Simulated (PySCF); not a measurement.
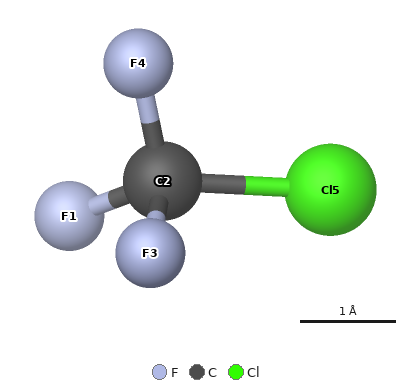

Fig. 1: The structure (ball-and-stick view, seen at a tilt; atoms are numbered from 1 in the order of the input).

**CClF₃: NMR shielding calculation**

The run: NMR shielding calculation of CClF₃, SMILES FC(F)(F)Cl. Method and program: GIAO PBE0/pcSseg-1 NMR shielding, non-relativistic, gas phase (PySCF 2.14.0).

The geometry comes from this level: GFN2-xTB, MD frame at 4500 fs, 900 K. Figures and captions count atoms from 1; the log counts them from 0 in places.

Input file:
```
{"job": {"kind": "nmr", "xc": "PBE0", "basis": "pcSseg-1", "pop": false}, "charge": 0, "multiplicity": 1}
F      6.205312    -6.659787    -1.502457
C      6.454689    -5.569764    -2.168311
F      6.767845    -4.654335    -1.227557
F      5.305805    -5.140853    -2.681355
Cl     7.748178    -5.439104    -3.463227
```

The first line tells a small driver script what to run in PySCF; the rest is the geometry in Å.

Run on 1 CPU thread, shared host.

Launched with:
```bash
OMP_NUM_THREADS=1 python <driver script> task.json out
```

What the program printed:
```
coarse grid: 5968 points
cycle   1  E = -797.0875763378  dE =  8.380e-01  |g| = 9.602e-01  |ddm| = 1.907e+00
cycle   2  E = -796.8406224816  dE =  2.470e-01  |g| = 1.598e+00  |ddm| = 1.215e+00
cycle   3  E = -797.2579087357  dE = -4.173e-01  |g| = 3.438e-02  |ddm| = 7.567e-01
cycle   4  E = -797.2580012427  dE = -9.251e-05  |g| = 2.390e-02  |ddm| = 3.145e-02
cycle   5  E = -797.2580937092  dE = -9.247e-05  |g| = 7.053e-03  |ddm| = 1.690e-02
cycle   6  E = -797.2581006196  dE = -6.910e-06  |g| = 8.875e-04  |ddm| = 3.633e-03
final grid: 57768 points
cycle   7  E = -797.3036974262  dE = -2.747e-05  |g| = 4.790e-03  |ddm| = 1.136e-02
cycle   8  E = -797.3036950348  dE =  2.391e-06  |g| = 6.152e-03  |ddm| = 5.266e-03
cycle   9  E = -797.3037007782  dE = -5.743e-06  |g| = 6.352e-04  |ddm| = 2.876e-03
cycle  10  E = -797.3037008274  dE = -4.917e-08  |g| = 1.088e-04  |ddm| = 4.753e-04
cycle  11  E = -797.3037008294  dE = -2.052e-09  |g| = 5.984e-05  |ddm| = 1.556e-04
cycle  12  E = -797.3037008302  dE = -7.544e-10  |g| = 6.817e-06  |ddm| = 4.761e-05
```

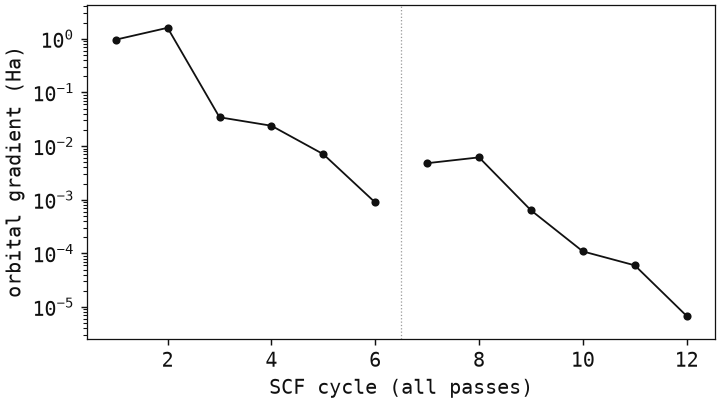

Fig. 2: Convergence of the self-consistent field: orbital gradient against the SCF cycle. The dotted line marks the change from a coarse to the final integration grid. The first 6 cycles use a coarse grid, the final grid takes over at cycle 7, and the field converges after 12 cycles in all.

```
converged SCF energy = -797.3037008302

GIAO shielding tensors (ppm)
atom      isotropic    diamagn.    paramagn.     s11        s22        s33       span
  0 F      209.345     462.339    -252.995    157.588    163.405    307.040    149.451
  1 C       42.512     247.055    -204.543     31.342     41.464     54.730     23.388
  2 F      176.366     485.513    -309.147     95.861    113.136    320.100    224.239
  3 F      187.517     493.095    -305.579    118.401    130.598    313.551    195.150
  4 Cl     486.210    1138.086    -651.877    179.476    213.546   1065.608    886.132
```

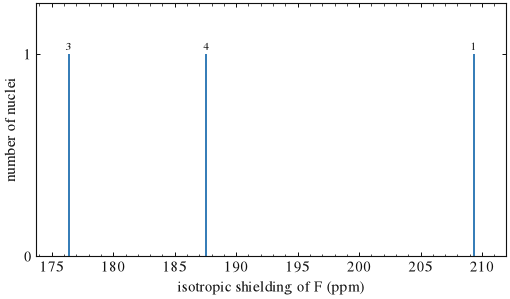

Fig. 3: Isotropic shieldings of the fluorine nuclei in this fixed geometry, labelled by atom number; shielding grows to the right, so chemical shift grows to the left. The least shielded is F3 (176.4 ppm), the most shielded F1 (209.3 ppm).

Results in brief:

```json
{"quantity": "outcome", "value": "converged"}
{"quantity": "total energy", "value": "−797.303701 hartree"}
{"quantity": "HOMO", "value": "−10.12 eV"}
{"quantity": "LUMO", "value": "−1.01 eV"}
{"quantity": "dipole moment", "value": "0.62 D"}
{"quantity": "isotropic shielding, F", "value": "176.4 to 209.3 ppm"}
{"quantity": "isotropic shielding, C", "value": "42.5 ppm"}
{"quantity": "isotropic shielding, Cl", "value": "486.2 ppm"}
{"quantity": "wall time", "value": "2.8 s"}
{"quantity": "peak memory", "value": "0.41 GiB"}
```

Hardware: one thread of Intel Xeon Platinum 8581C. The machine was shared with other jobs.
